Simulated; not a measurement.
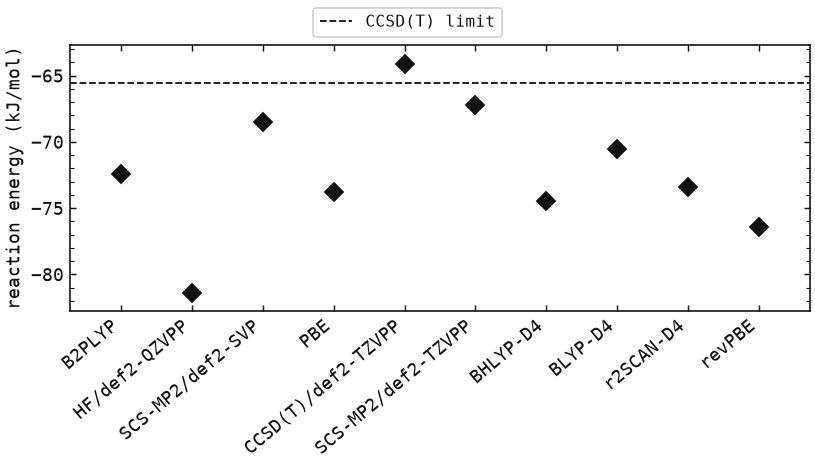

Electronic reaction energy of C₃H₁₀Ge (C[CH2][GeH2][CH3]) + H₂S (S) → CH₆GeS ([CH3][GeH2][SH]) + C₂H₆ (CC) (SMILES in brackets) at several levels (functionals in def2-TZVPP unless a basis is named), isolated molecules at PBE0-D4 triple-zeta geometries, minima by their frequencies, no zero-point or thermal terms. The line is frozen-core CCSD(T) at the basis limit (MP2 extrapolated from triple and quadruple zeta, plus CCSD(T) less MP2 in a smaller set). B2PLYP holds a correlation term that converges slowly with the basis, so part of the distance to the limit is basis error. No dispersion term is added to B2PLYP, PBE and revPBE. The distance of SCS-MP2/def2-SVP, CCSD(T)/def2-TZVPP and SCS-MP2/def2-TZVPP to the limit includes basis error.

**What do zero-point energy and temperature add?**

Zero-point change 9.4 kJ/mol; at 298.15 K and 1 bar the CCSD(T) limit plus thermal terms gives an enthalpy of reaction of −57.7 and a free energy of −57.2 kJ/mol (harmonic PBE0-D4 modes, ideal gas).

**Give the values.**

| level | kJ/mol | less CCSD(T) limit |
| --- | --- | --- |
| B2PLYP | −72.5 | −6.9 |
| HF/def2-QZVPP | −81.4 | −15.8 |
| SCS-MP2/def2-SVP | −68.5 | −3.0 |
| PBE | −73.8 | −8.2 |
| CCSD(T)/def2-TZVPP | −64.1 | 1.5 |
| SCS-MP2/def2-TZVPP | −67.2 | −1.6 |
| BHLYP-D4 | −74.5 | −8.9 |
| BLYP-D4 | −70.6 | −5.0 |
| r2SCAN-D4 | −73.4 | −7.8 |
| revPBE | −76.4 | −10.9 |
| CCSD(T) limit | −65.6 | 0.0 |

Note: no scalar relativity up to krypton; outer-core shells are correlated without core-valence functions, which makes the correlated values less sure; one conformer of each flexible molecule.
